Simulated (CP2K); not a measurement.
# Near-edge X-ray absorption of 2-formylthiophene by TDDFT, part 2 of 2

Where do the core excitations of 2-formylthiophene lie (O K edge), and which settings decide that?

CP2K 2026.2; core excitations of 2-formylthiophene by linear-response TDDFT with core-valence separation.

So far. Step 4 (GW2X correction, O K edge): Against PBEh(45%) in aug-cc-pVDZ, the leading line moves by +4.54 eV, to 530.67 eV. Step 5 (Another functional, O K edge): Against PBEh(45%) in aug-cc-pVDZ, the leading line moves by -7.81 eV, to 518.32 eV; the strength of O1's goes from 0.0411 to 0.0317. The next line of O1 over the strength cut lies 3.53 eV higher, against 5.30.

### 6. GW2X on another functional, O K edge

Level of this step: core excitations by linear-response TDDFT with core-valence separation, all-electron GAPW, PBE0, GW2X correction of the core level (CP2K).

Changed: functional from PBEh(45%) to PBE0 and GW2X switched on. The orbitals of the earlier run with this functional and basis are copied in, so most of the SCF is skipped.

run.inp reads:

```
&GLOBAL
  PROJECT mol
  RUN_TYPE ENERGY
  PRINT_LEVEL LOW
  PREFERRED_DIAG_LIBRARY SCALAPACK
&END GLOBAL
&FORCE_EVAL
  &DFT
    BASIS_SET_FILE_NAME EMSL_BASIS_SETS
    POTENTIAL_FILE_NAME POTENTIAL
    AUTO_BASIS RI_XAS MEDIUM
    CHARGE 0
    &MGRID
      CUTOFF 300
      REL_CUTOFF 50
      NGRIDS 5
    &END MGRID
    &QS
      METHOD GAPW
    &END QS
    &POISSON
      PERIODIC NONE
      PSOLVER WAVELET
    &END POISSON
    &SCF
      SCF_GUESS RESTART
      EPS_SCF 1.0E-07
      MAX_SCF 60
    &END SCF
    &XC
      &XC_FUNCTIONAL
        &HYB_GGA_XC_PBEH
        &END HYB_GGA_XC_PBEH
      &END XC_FUNCTIONAL
      &HF
        FRACTION 0.25
        &MEMORY
          MAX_MEMORY 4800
        &END MEMORY
      &END HF
    &END XC
    &XAS_TDP
      &DONOR_STATES
        DEFINE_EXCITED BY_INDEX
        ATOM_LIST 1
        STATE_TYPES 1s
        N_SEARCH 11
        LOCALIZE
      &END DONOR_STATES
      TAMM_DANCOFF T
      N_EXCITED 30
      GRID O 150 200
      &KERNEL
        RI_REGION 3
        &XC_FUNCTIONAL
          &HYB_GGA_XC_PBEH
          &END HYB_GGA_XC_PBEH
        &END XC_FUNCTIONAL
        &EXACT_EXCHANGE
          FRACTION 0.25
        &END EXACT_EXCHANGE
      &END KERNEL
      &GW2X
      &END GW2X
    &END XAS_TDP
    &LOCALIZE
    &END LOCALIZE
  &END DFT
  &SUBSYS
    &CELL
      ABC 14 14 14
      PERIODIC NONE
    &END CELL
    &TOPOLOGY
      &CENTER_COORDINATES
      &END CENTER_COORDINATES
    &END TOPOLOGY
    &COORD
      O     2.868112    1.047159    0.556888
      C     2.150984    0.165534    0.083989
      C     0.696489    0.170204    0.098831
      C    -0.152006   -0.792734   -0.434070
      C    -1.518285   -0.476189   -0.257932
      C    -1.687797    0.725269    0.406032
      S    -0.201052    1.467576    0.816464
      H     2.595412   -0.732291   -0.411750
      H     0.217948   -1.688250   -0.930778
      H    -2.345491   -1.093448   -0.600798
      H    -2.624315    1.207172    0.673124
    &END COORD
    &KIND O
      BASIS_SET aug-cc-pVDZ
      POTENTIAL ALL
    &END KIND
    &KIND C
      BASIS_SET aug-cc-pVDZ
      POTENTIAL ALL
    &END KIND
    &KIND S
      BASIS_SET aug-cc-pVDZ
      POTENTIAL ALL
    &END KIND
    &KIND H
      BASIS_SET aug-cc-pVDZ
      POTENTIAL ALL
    &END KIND
  &END SUBSYS
&END FORCE_EVAL
```

Started as:

```
> OMP_NUM_THREADS=2 cp2k.psmp -i run.inp -o run.out
```

Numbers of over 12 decimals in the logs are rounded to 6 here.

What it wrote:

```text
 [... SCF ...]
 Total energy:                                              -665.928325
 [...]
  # Start of calculations for donor state of type 1s for atom   1 of kind O
    The following localized MO(s) have been associated with the donor state(s)
    based on the overlap with the components of a minimal STO basis:
                                             Spin   MO index     overlap(sum)
                                                1          2          0.99542
[...]
4                        0.000469
      Final GW2X shift for this donor MO (eV):  14.265978
    Calculations done:
    First singlet XAS excitation energy (eV):                532.582840
    Ionization potentials for XPS (GW2X):                    537.403905
  !===========================================================================!
  !     End of TDDFPT driven X-rays absorption spectroscopy calculations      !
  !===========================================================================!
 ENERGY| Total FORCE_EVAL ( QS ) energy [hartree]           -664.037020
```

Elapsed: 48 s, on 2 threads of Arm Neoverse N1, shared host; peak memory 2.4 GiB; 82 s of CPU time.

The closing ENERGY line (-664.037 Ha) differs from the SCF total energy (-665.928 Ha); it is printed after the GW2X step and isn't used here.

Against PBEh(45%) in aug-cc-pVDZ, the leading line moves by +6.45 eV, to 532.58 eV. The next line of O1 over the strength cut lies 3.53 eV higher, against 5.30.

| atom | GW2X shift (eV) | core ionisation energy (eV) | leading line (eV) | term value (eV) |
| --- | --- | --- | --- | --- |
| O1 | 14.27 | 537.40 | 532.58 | 4.82 |

### 7. Another basis, O K edge

Changed: basis from aug-cc-pVDZ to aug-pc-1.

run.inp reads:

```
&GLOBAL
  PROJECT mol
  RUN_TYPE ENERGY
  PRINT_LEVEL LOW
  PREFERRED_DIAG_LIBRARY SCALAPACK
&END GLOBAL
&FORCE_EVAL
  &DFT
    BASIS_SET_FILE_NAME EMSL_BASIS_SETS
    POTENTIAL_FILE_NAME POTENTIAL
    AUTO_BASIS RI_XAS MEDIUM
    CHARGE 0
    &MGRID
      CUTOFF 300
      REL_CUTOFF 50
      NGRIDS 5
    &END MGRID
    &QS
      METHOD GAPW
    &END QS
    &POISSON
      PERIODIC NONE
      PSOLVER WAVELET
    &END POISSON
    &SCF
      SCF_GUESS ATOMIC
      EPS_SCF 1.0E-07
      MAX_SCF 60
    &END SCF
    &XC
      &XC_FUNCTIONAL
        &HYB_GGA_XC_PBEH
          _BETA 0.45
        &END HYB_GGA_XC_PBEH
      &END XC_FUNCTIONAL
      &HF
        FRACTION 0.45
        &MEMORY
          MAX_MEMORY 4800
        &END MEMORY
      &END HF
    &END XC
    &XAS_TDP
      &DONOR_STATES
        DEFINE_EXCITED BY_INDEX
        ATOM_LIST 1
        STATE_TYPES 1s
        N_SEARCH 11
        LOCALIZE
      &END DONOR_STATES
      TAMM_DANCOFF T
      N_EXCITED 30
      GRID O 150 200
      &KERNEL
        RI_REGION 3
        &XC_FUNCTIONAL
          &HYB_GGA_XC_PBEH
            _BETA 0.45
          &END HYB_GGA_XC_PBEH
        &END XC_FUNCTIONAL
        &EXACT_EXCHANGE
          FRACTION 0.45
        &END EXACT_EXCHANGE
      &END KERNEL
    &END XAS_TDP
    &LOCALIZE
    &END LOCALIZE
  &END DFT
  &SUBSYS
    &CELL
      ABC 14 14 14
      PERIODIC NONE
    &END CELL
    &TOPOLOGY
      &CENTER_COORDINATES
      &END CENTER_COORDINATES
    &END TOPOLOGY
    &COORD
      O     2.868112    1.047159    0.556888
      C     2.150984    0.165534    0.083989
      C     0.696489    0.170204    0.098831
      C    -0.152006   -0.792734   -0.434070
      C    -1.518285   -0.476189   -0.257932
      C    -1.687797    0.725269    0.406032
      S    -0.201052    1.467576    0.816464
      H     2.595412   -0.732291   -0.411750
      H     0.217948   -1.688250   -0.930778
      H    -2.345491   -1.093448   -0.600798
      H    -2.624315    1.207172    0.673124
    &END COORD
    &KIND O
      BASIS_SET aug-pc-1
      POTENTIAL ALL
    &END KIND
    &KIND C
      BASIS_SET aug-pc-1
      POTENTIAL ALL
    &END KIND
    &KIND S
      BASIS_SET aug-pc-1
      POTENTIAL ALL
    &END KIND
    &KIND H
      BASIS_SET aug-pc-1
      POTENTIAL ALL
    &END KIND
  &END SUBSYS
&END FORCE_EVAL
```

What it wrote:

```text
 [... SCF ...]
 Total energy:                                              -665.880449
 [...]
  # Start of calculations for donor state of type 1s for atom   1 of kind O
    The following localized MO(s) have been associated with the donor state(s)
    based on the overlap with the components of a minimal STO basis:
                                             Spin   MO index     overlap(sum)
                                                1          2          0.99523
    The next best overlap for spin 1 is 0.00000 for MO with index    1
    Mulliken population analysis retricted to the associated MO(s) yields:
                                                  Spin  MO index     charge
                                                     1         2      0.995
    Calculations done:
    First singlet XAS excitation energy (eV):                525.568963
  !===========================================================================!
  !     End of TDDFPT driven X-rays absorption spectroscopy calculations      !
  !===========================================================================!
 ENERGY| Total FORCE_EVAL ( QS ) energy [hartree]           -665.880449
```

It took 2.5 min on 2 threads; peak memory 2.3 GiB; 4.3 min of CPU time.

Against PBEh(45%) in aug-cc-pVDZ, the leading line moves by -0.56 eV, to 525.57 eV.

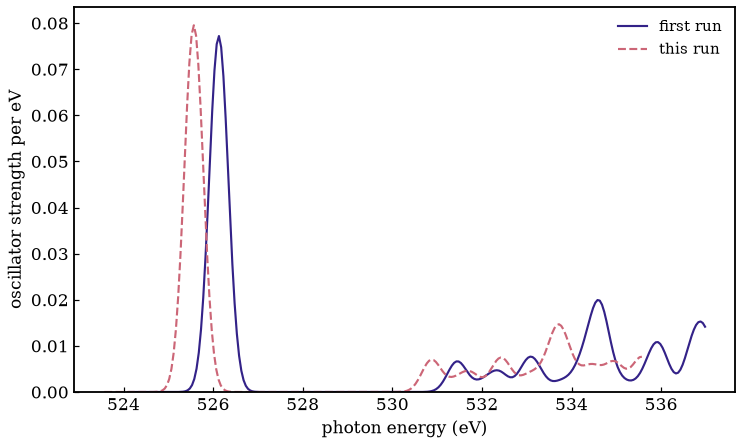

This run beside the first.

### 8. Another input, O K edge

In this try the input is made faulty on purpose, to show what that does.

run.inp reads:

```
&GLOBAL
  PROJECT mol
  RUN_TYPE ENERGY
  PRINT_LEVEL LOW
  PREFERRED_DIAG_LIBRARY SCALAPACK
&END GLOBAL
&FORCE_EVAL
  &DFT
    BASIS_SET_FILE_NAME EMSL_BASIS_SETS
    POTENTIAL_FILE_NAME POTENTIAL
    AUTO_BASIS RI_XAS MEDIUM
    CHARGE 0
    &MGRID
      CUTOFF 300
      REL_CUTOFF 50
      NGRIDS 5
    &END MGRID
    &QS
      METHOD GAPW
    &END QS
    &POISSON
      PERIODIC NONE
      PSOLVER WAVELET
    &END POISSON
    &SCF
      SCF_GUESS ATOMIC
      EPS_SCF 1.0E-07
      MAX_SCF 3
    &END SCF
    &XC
      &XC_FUNCTIONAL
        &HYB_GGA_XC_PBEH
          _BETA 0.45
        &END HYB_GGA_XC_PBEH
      &END XC_FUNCTIONAL
      &HF
        FRACTION 0.45
        &MEMORY
          MAX_MEMORY 4800
        &END MEMORY
      &END HF
    &END XC
    &XAS_TDP
      &DONOR_STATES
        DEFINE_EXCITED BY_INDEX
        ATOM_LIST 1
        STATE_TYPES 1s
        N_SEARCH 11
        LOCALIZE
      &END DONOR_STATES
      TAMM_DANCOFF T
      N_EXCITED 30
      GRID O 150 200
      &KERNEL
        RI_REGION 3
        &XC_FUNCTIONAL
          &HYB_GGA_XC_PBEH
            _BETA 0.45
          &END HYB_GGA_XC_PBEH
        &END XC_FUNCTIONAL
        &EXACT_EXCHANGE
          FRACTION 0.45
        &END EXACT_EXCHANGE
      &END KERNEL
    &END XAS_TDP
    &LOCALIZE
    &END LOCALIZE
  &END DFT
  &SUBSYS
    &CELL
      ABC 14 14 14
      PERIODIC NONE
    &END CELL
    &TOPOLOGY
      &CENTER_COORDINATES
      &END CENTER_COORDINATES
    &END TOPOLOGY
    &COORD
      O     2.868112    1.047159    0.556888
      C     2.150984    0.165534    0.083989
      C     0.696489    0.170204    0.098831
      C    -0.152006   -0.792734   -0.434070
      C    -1.518285   -0.476189   -0.257932
      C    -1.687797    0.725269    0.406032
      S    -0.201052    1.467576    0.816464
      H     2.595412   -0.732291   -0.411750
      H     0.217948   -1.688250   -0.930778
      H    -2.345491   -1.093448   -0.600798
      H    -2.624315    1.207172    0.673124
    &END COORD
    &KIND O
      BASIS_SET aug-cc-pVDZ
      POTENTIAL ALL
    &END KIND
    &KIND C
      BASIS_SET aug-cc-pVDZ
      POTENTIAL ALL
    &END KIND
    &KIND S
      BASIS_SET aug-cc-pVDZ
      POTENTIAL ALL
    &END KIND
    &KIND H
      BASIS_SET aug-cc-pVDZ
      POTENTIAL ALL
    &END KIND
  &END SUBSYS
&END FORCE_EVAL
```

What it wrote:

```text
[banner, memory and clock lines left out]
 [... set-up lines ...]
 [... banner ...]
 TOTAL NUMBERS AND MAXIMUM NUMBERS
  Total number of            - Atomic kinds:                                   4
                             - Atoms:                                         11
                             - Shell sets:                                    76
                             - Shells:                                        85
                             - Primitive Cartesian functions:                154
                             - Cartesian basis functions:                    215
                             - Spherical basis functions:                    201
  Maximum angular momentum of the orbital basis functions:                     2
 SCF PARAMETERS         Density guess:                                    ATOMIC
                        max_scf:                                               3
                        max_scf_history:                                       0
                        max_diis:                                              4
                        eps_scf:                                        1.00E-07
                        eps_scf_history:                                0.00E+00
                        eps_diis:                                       1.00E-01
                        eps_eigval:                                     1.00E-05
                        level_shift [a.u.]:                             0.000000
                        Mixing method:                           DIRECT_P_MIXING
                        No outer SCF
 Extrapolation method: initial_guess
 Number of electrons:                                                         58
 Number of occupied orbitals:                                                 29
 Number of molecular orbitals:                                                29
 Number of orbital functions:                                                201
 Number of independent orbital functions:                                    201
 SCF WAVEFUNCTION OPTIMIZATION
  Step     Update method      Time    Convergence         Total energy    Change
     1 P_Mix/Diag. 0.40E+00   32.0     1.59889341      -668.0019786514 -6.68E+02
     2 P_Mix/Diag. 0.40E+00    6.1     0.94818330      -666.9520895591  1.05E+00
     3 P_Mix/Diag. 0.40E+00    6.1     0.55776231      -666.4703137370  4.82E-01
  Leaving inner SCF loop after reaching     3 steps.
  Electronic density on regular grids:        -39.9917463818       18.0082536182
  Core density on regular grids:               58.0000000000       -0.0000000000
  Hard and soft densities (Lebedev):         -269.6827796022     -251.6745258150
  Total Rho_soft + Rho1_hard - Rho1_soft      -58.0000001690
  Total charge density (r-space):              -0.0000001690
  Total Rho_soft + Rho0_soft (g-space):        -0.0000000676
  Overlap energy of the core charge distribution:               8.65348e-06
  Self energy of the core charge distribution:               -396.059241
  Core Hamiltonian energy:                                   -270.846787
  Hartree energy:                                             129.099603
  Exchange-correlation energy:                                -11.225384
  Hartree-Fock Exchange energy:                               -27.126171
  GAPW| Exc from hard and soft atomic rho1:                   -23.876978
  GAPW| local Eh = 1 center integrals:                        -66.435364
  Total energy:                                              -666.470314
 *******************************************************************************
 *   ___                                                                       *
 *  /   \                                                                      *
 * [ABORT]                                                                     *
 *  \___/     SCF run NOT converged. To continue the calculation regardless,   *
 *    |             please set the keyword IGNORE_CONVERGENCE_FAILURE.         *
 *  O/|                                                                        *
 * /| |                                                                        *
 * / \                                                            qs_scf.F:702 *
 *******************************************************************************
```

Run time: 48 s. Hardware: 2 threads; peak memory 2.2 GiB.

The run stopped without converging, so none of its numbers is a property of the system.

The fault put into the input: the SCF is cut at three steps.

### 9. The O K edge level by level

| level | exact exchange (%) | O1 (eV) |
| --- | --- | --- |
| PBE0 | 25 | 518.32 |
| PBEh(45%) | 45 | 526.13 |
| PBE0 + GW2X | 25 | 532.58 |
| PBEh(45%) + GW2X | 45 | 530.67 |

Leading lines.

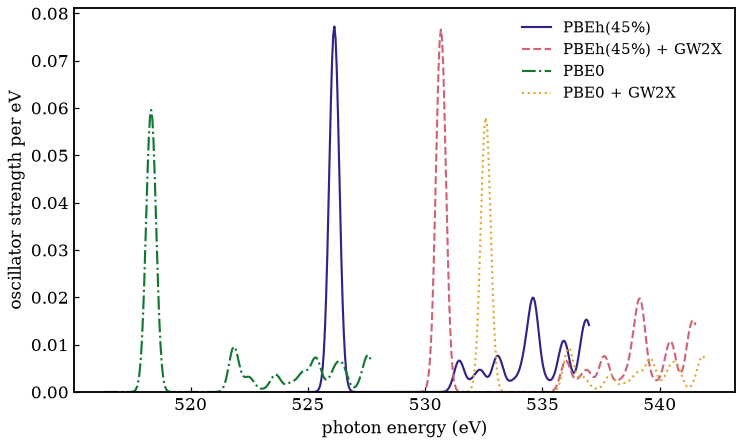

The spectrum at each level.

### 10. What came out

```
O 1s ionisation energy, PBEh(45%) + GW2X  : O1 537.58 eV
O K edge, leading lines, PBEh(45%) + GW2X : O1 530.67 eV
```

With GW2X the ionisation energy of O1 follows the functional less (537.40 and 537.58 eV) than the term value does (4.82 and 6.91 eV). At the O K edge the leading line of O1 moves from 518.3 eV (PBE0) to 526.1 eV (PBEh(45%)); with GW2X it lies at 532.6 eV (PBE0) and 530.7 eV (PBEh(45%)). Lines are vertical, at one geometry, with no vibrational structure. GW2X ionisation energies and lines can be off by 1 to 2 eV either way, and a good line position may hide errors that cancel. These values hold no scalar relativity, about 0.4 eV for O 1s. Rydberg lines, and the discretised continuum above threshold, depend on the basis and the box.

[Banner, clock and machine lines of the logs are left out without a mark of their own.]

[Logs are printed without paths, hosts, clocks, repeated set-up lines and the standing remarks that a program may print on its own settings, such as how far it seeks lower states.]

[Hosts, paths, dates, database ids (printed as entryN), source tags and the programs' standing remarks are cut or masked in the printed files.]
